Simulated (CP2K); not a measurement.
**CH3BClFO (SMILES OC(F)BCl): B3LYP/6-31G(d) (spherical functions)**

Aim: the vertical ionisation energy of CH3BClFO at B3LYP/6-31G* (spherical functions), from 2 runs. 

The results are computed with CP2K 2026.2.

5 further runs of the same task are left out: 5 set aside as unsound or not needed.

**1. The system as given**

CH3BClFO has 8 atoms, charge 0, and is taken as a singlet. SMILES: `OC(F)BCl`. Geometry: relaxed at PBE0-D4/def2-TZVP. This is one conformer, not always the lowest.

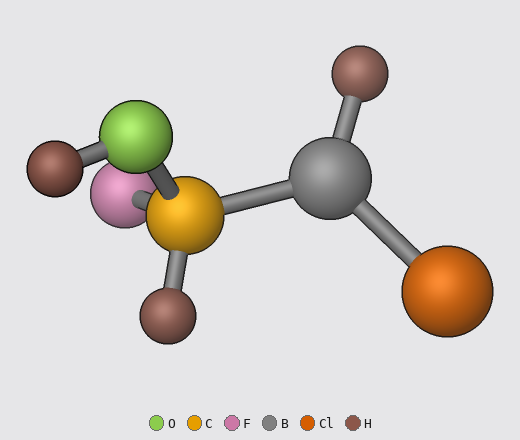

The structure, seen from a chosen angle (oxygen green, carbon amber, fluorine pink, boron grey, chlorine orange, hydrogen brown).

**2. The energy at B3LYP/6-31G(d) (spherical functions)**

mol.inp

```
&GLOBAL
 PROJECT_NAME mol
 RUN_TYPE ENERGY
 PRINT_LEVEL MEDIUM
&END GLOBAL

&FORCE_EVAL
 METHOD Quickstep
 &DFT
  BASIS_SET_FILE_NAME ./6_31gs.basis
  POTENTIAL_FILE_NAME POTENTIAL
  &QS
   METHOD GAPW
   EPS_DEFAULT 1.0E-10
  &END QS
  &MGRID
   CUTOFF 280
   REL_CUTOFF 50
   NGRIDS 4
  &END MGRID
  &POISSON
   PERIODIC NONE
   POISSON_SOLVER MULTIPOLE
  &END POISSON
  &SCF
   SCF_GUESS ATOMIC
   EPS_SCF 1.0E-07
   MAX_SCF 80
   ADDED_MOS 5
   &DIAGONALIZATION
    ALGORITHM STANDARD
   &END DIAGONALIZATION
   &MIXING
    METHOD DIRECT_P_MIXING
    ALPHA 0.4
   &END MIXING
  &END SCF
  &XC
   &XC_FUNCTIONAL
    &HYB_GGA_XC_B3LYP
    &END HYB_GGA_XC_B3LYP
   &END XC_FUNCTIONAL
   &HF
    FRACTION 0.2
    &SCREENING
     EPS_SCHWARZ 1.0E-10
    &END SCREENING
    &MEMORY
     MAX_MEMORY 1050
    &END MEMORY
   &END HF
  &END XC
  &PRINT
   &MOMENTS
    PERIODIC F
    REFERENCE COM
    MAX_MOMENT 1
   &END MOMENTS
   &MO ON
    ENERGIES T
    OCCUPATION_NUMBERS T
    NDIGITS 6
    &EACH
     QS_SCF 0
    &END EACH
    ADD_LAST NUMERIC
   &END MO
   &LOWDIN ON
   &END LOWDIN
   &HIRSHFELD OFF
   &END HIRSHFELD
  &END PRINT
 &END DFT
 &SUBSYS
  &CELL
   ABC 9.8 9.2 11.1
   PERIODIC NONE
  &END CELL
  &COORD
   O     -0.045500     0.346900     1.395700
   C      0.458900     0.058800     0.147300
   F      1.315100    -1.045400     0.209200
   B     -0.767200    -0.356700    -0.774700
   Cl    -1.105700     0.541100    -2.217200
   H      0.620500     0.802400     1.920200
   H      1.073200     0.877500    -0.246600
   H     -1.457200    -1.281600    -0.489900
  &END COORD
  &TOPOLOGY
   &CENTER_COORDINATES
   &END CENTER_COORDINATES
  &END TOPOLOGY
  &KIND O
   BASIS_SET 6-31Gs
   POTENTIAL ALL
   LEBEDEV_GRID 194
   RADIAL_GRID 100
  &END KIND
  &KIND C
   BASIS_SET 6-31Gs
   POTENTIAL ALL
   LEBEDEV_GRID 194
   RADIAL_GRID 100
  &END KIND
  &KIND F
   BASIS_SET 6-31Gs
   POTENTIAL ALL
   LEBEDEV_GRID 194
   RADIAL_GRID 100
  &END KIND
  &KIND B
   BASIS_SET 6-31Gs
   POTENTIAL ALL
   LEBEDEV_GRID 194
   RADIAL_GRID 100
  &END KIND
  &KIND Cl
   BASIS_SET 6-31Gs
   POTENTIAL ALL
   LEBEDEV_GRID 194
   RADIAL_GRID 100
  &END KIND
  &KIND H
   BASIS_SET 6-31Gs
   POTENTIAL ALL
   LEBEDEV_GRID 194
   RADIAL_GRID 100
  &END KIND
 &END SUBSYS
&END FORCE_EVAL
```

On the command line:

```bash
OMP_NUM_THREADS=1 cp2k.psmp -i mol.inp > mol.out 2>&1
```

Log:

```text
CP2K| version string:                                       CP2K version 2026.2
[...]
 GLOBAL| Method name                                                        CP2K
[...]
 GLOBAL| Run type                                                         ENERGY
[...]
 DFT| Spin restricted Kohn-Sham (RKS) calculation                            RKS
 DFT| Multiplicity                                                             1
[...]
 DFT| Charge                                                                   0
[...]
 FUNCTIONAL| HYB_GGA_XC_B3LYP:
[...]
 QS| Method:                                                                GAPW
[...]
 QS| Density cutoff [a.u.]:                                                140.0
[...]
 QS| Relative density cutoff [a.u.]:                                        25.0
[...]
                             - Atoms:                                          8
[...]
                             - Spherical basis functions:                     80
[...]
 Number of electrons:                                                         48
[...]
     1 P_Mix/Diag. 0.40E+00   16.6     0.74890114      -700.7237266189 -7.01E+02
[...]
    15 DIIS/Diag.  0.31E-07    6.1     0.00000002      -700.0277095099 -5.68E-13
  *** SCF run converged in    15 steps ***
[...]
  Overlap energy of the core charge distribution:               0.00000834645971
  Self energy of the core charge distribution:               -425.91244261384230
  Core Hamiltonian energy:                                   -288.75533007992004
  Hartree energy:                                             107.74747539093038
  Exchange-correlation energy:                                -12.12420562064588
  Hartree-Fock Exchange energy:                               -11.21278645737128
[...]
                     Mulliken Population Analysis
 #  Atom  Element  Kind  Atomic population                           Net charge
       1     O        1          8.612563                             -0.612563
       2     C        2          5.652710                              0.347290
       3     F        3          9.347732                             -0.347732
       4     B        4          4.854479                              0.145521
       5     Cl       5         17.099023                             -0.099023
       6     H        6          0.586281                              0.413719
       7     H        6          0.877973                              0.122027
       8     H        6          0.969239                              0.030761
 # Total charge                             48.000000                  0.000000
[...]
  Dipole moment [Debye]
    X=  0.7603845E+00 Y=  0.1506180E+01 Z=  0.6545648E+00  Total=      1.8097561
 ENERGY| Total FORCE_EVAL ( QS ) energy [hartree]           -700.027709509875422
[...]
```

Wall time 96 s (1 thread of Intel Xeon Platinum 8175M at 2.50GHz (Skylake/Cascade Lake), shared host); peak memory 0.65 GiB.

**3. The doublet cation**

gas.inp

```
&GLOBAL
 PROJECT gas
 RUN_TYPE ENERGY
 PRINT_LEVEL MEDIUM
&END GLOBAL

&FORCE_EVAL
 METHOD Quickstep
 &DFT
  BASIS_SET_FILE_NAME ./6_31gs.basis
  POTENTIAL_FILE_NAME POTENTIAL
  CHARGE 1
  MULTIPLICITY 2
  UKS T
  # Quickstep
  &QS
   METHOD GAPW
   EPS_DEFAULT 1.0E-10
  &END QS
  &MGRID
   CUTOFF 280
   REL_CUTOFF 50
   NGRIDS 4
  &END MGRID
  # no periodic images
  &POISSON
   PERIODIC NONE
   POISSON_SOLVER MULTIPOLE
  &END POISSON
  &SCF
   SCF_GUESS ATOMIC
   EPS_SCF 1.0E-06
   MAX_SCF 50
   &OT
    MINIMIZER DIIS
    PRECONDITIONER FULL_ALL
   &END OT
   &OUTER_SCF
    EPS_SCF 1.0E-06
    MAX_SCF 10
   &END OUTER_SCF
  &END SCF
  &XC
   &XC_FUNCTIONAL
    &HYB_GGA_XC_B3LYP
    &END HYB_GGA_XC_B3LYP
   &END XC_FUNCTIONAL
   &HF
    FRACTION 0.2
    &SCREENING
     EPS_SCHWARZ 1.0E-10
    &END SCREENING
    &MEMORY
     MAX_MEMORY 1050
    &END MEMORY
   &END HF
  &END XC
  &PRINT
   &MOMENTS
    PERIODIC F
    REFERENCE COM
    MAX_MOMENT 1
   &END MOMENTS
   &MO_CUBES
    NLUMO 1
    NHOMO -1
    WRITE_CUBE F
   &END MO_CUBES
   &LOWDIN ON
   &END LOWDIN
   &HIRSHFELD OFF
   &END HIRSHFELD
  &END PRINT
 &END DFT
 # structure
 &SUBSYS
  &CELL
   ABC 9.8 9.2 11.1
   PERIODIC NONE
  &END CELL
  &COORD
   O     -0.045500     0.346900     1.395700
   C      0.458900     0.058800     0.147300
   F      1.315100    -1.045400     0.209200
   B     -0.767200    -0.356700    -0.774700
   Cl    -1.105700     0.541100    -2.217200
   H      0.620500     0.802400     1.920200
   H      1.073200     0.877500    -0.246600
   H     -1.457200    -1.281600    -0.489900
  &END COORD
  &TOPOLOGY
   &CENTER_COORDINATES
   &END CENTER_COORDINATES
  &END TOPOLOGY
  &KIND O
   BASIS_SET 6-31Gs
   POTENTIAL ALL
   LEBEDEV_GRID 194
   RADIAL_GRID 100
  &END KIND
  &KIND C
   BASIS_SET 6-31Gs
   POTENTIAL ALL
   LEBEDEV_GRID 194
   RADIAL_GRID 100
  &END KIND
  &KIND F
   BASIS_SET 6-31Gs
   POTENTIAL ALL
   LEBEDEV_GRID 194
   RADIAL_GRID 100
  &END KIND
  &KIND B
   BASIS_SET 6-31Gs
   POTENTIAL ALL
   LEBEDEV_GRID 194
   RADIAL_GRID 100
  &END KIND
  &KIND Cl
   BASIS_SET 6-31Gs
   POTENTIAL ALL
   LEBEDEV_GRID 194
   RADIAL_GRID 100
  &END KIND
  &KIND H
   BASIS_SET 6-31Gs
   POTENTIAL ALL
   LEBEDEV_GRID 194
   RADIAL_GRID 100
  &END KIND
 &END SUBSYS
&END FORCE_EVAL
```

On the command line:

```bash
OMP_NUM_THREADS=1 cp2k.psmp -i gas.inp > gas.out 2>&1
```

Log, shortened:

```text
CP2K| version string:                                       CP2K version 2026.2
[...]
 GLOBAL| Method name                                                        CP2K
[...]
 GLOBAL| Run type                                                         ENERGY
[...]
 DFT| Spin unrestricted (spin-polarized) Kohn-Sham calculation               UKS
 DFT| Multiplicity                                                             2
[...]
 DFT| Charge                                                                   1
[...]
 FUNCTIONAL| HYB_GGA_XC_B3LYP:
[...]
 QS| Method:                                                                GAPW
[...]
 QS| Density cutoff [a.u.]:                                                140.0
[...]
 QS| Relative density cutoff [a.u.]:                                        25.0
[...]
                             - Atoms:                                          8
[...]
                             - Spherical basis functions:                     80
[...]
 Number of electrons:                                                         24
[...]
     1 OT DIIS     0.15E+00   24.1     0.19493748      -668.9093620831 -6.69E+02
[...]
    17 OT DIIS     0.15E+00   11.6     0.00000082      -699.6356405384 -1.03E-08
  *** SCF run converged in    17 steps ***
[...]
  Overlap energy of the core charge distribution:               0.00000834645971
  Self energy of the core charge distribution:               -425.91244261384230
  Core Hamiltonian energy:                                   -289.27318172858185
  Hartree energy:                                             108.29975031837978
  Exchange-correlation energy:                                -11.80333506119158
  Hartree-Fock Exchange energy:                               -11.11964317374786
[...]
                     Mulliken Population Analysis
 #  Atom  Element  Kind  Atomic population (alpha,beta) Net charge  Spin moment
       1     O        1         4.297671     4.236592    -0.534263     0.061079
       2     C        2         2.913002     2.750907     0.336091     0.162095
       3     F        3         4.680032     4.524247    -0.204279     0.155785
       4     B        4         2.452315     2.376968     0.170717     0.075347
[...]
  Dipole moment [Debye]
    X=  0.2167668E+00 Y=  0.1609917E+01 Z=  0.1957503E+00  Total=      1.6361967
[...]
 HOMO - LUMO gap [eV] :    1.689078
 ENERGY| Total FORCE_EVAL ( QS ) energy [hartree]           -699.635640538429925
[...]
```

Wall time 12 min (1 thread of Intel Xeon Platinum 8175M at 2.50GHz (Skylake/Cascade Lake), shared host); peak memory 0.78 GiB.

**4. Summary of results**

At B3LYP/6-31G* (spherical functions):

| quantity | value |
| --- | --- |
| singlet CH3BClFO: total energy | -700.02771 Eh |
| singlet CH3BClFO: dipole moment | 1.81 D |
| singlet CH3BClFO: HOMO energy | -8.13 eV |
| singlet CH3BClFO: LUMO energy | -1.72 eV |
| singlet CH3BClFO: HOMO–LUMO gap | 6.41 eV |
| doublet cation: total energy | -699.63564 Eh |
| doublet cation: HOMO energy (highest over α and β) | -14.90 eV |
| doublet cation: LUMO energy (lowest over α and β) | -13.21 eV |
| doublet cation: ⟨S²⟩ | 0.753 |
| vertical ionisation energy (to the doublet cation) | 10.669 eV |

Removing an electron at fixed nuclei costs 10.67 eV (246 kcal/mol). The negative HOMO energy of the first species, 8.13 eV, lies 2.54 eV below that difference.
